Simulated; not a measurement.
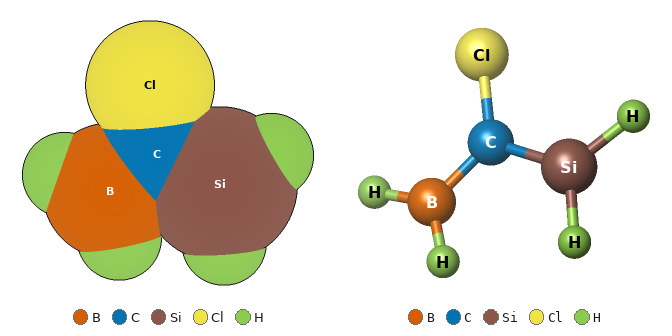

Two views of one molecule.

The geometry was computed by an optimisation with PBE-D4/def2-SVP. No frequency run is at hand to confirm it as a minimum.

> Which formula does it have?

CH4BClSi, 8 atoms: 1 carbon, 4 hydrogen, 1 boron, 1 chlorine and 1 silicon.

> Give the symmetry (Schoenflies symbol).

Cs.

> How many sets of symmetry-equivalent atoms are there?

8: 1 B, 1 C, 1 Si, 1 Cl, 1 H, 1 H, 1 H, 1 H.

Cost: the calculation behind this (8 atoms in its input) took 23 s of wall time on 2 threads of Arm Neoverse V1. The host was shared, so the time is rough. The program was a development build.
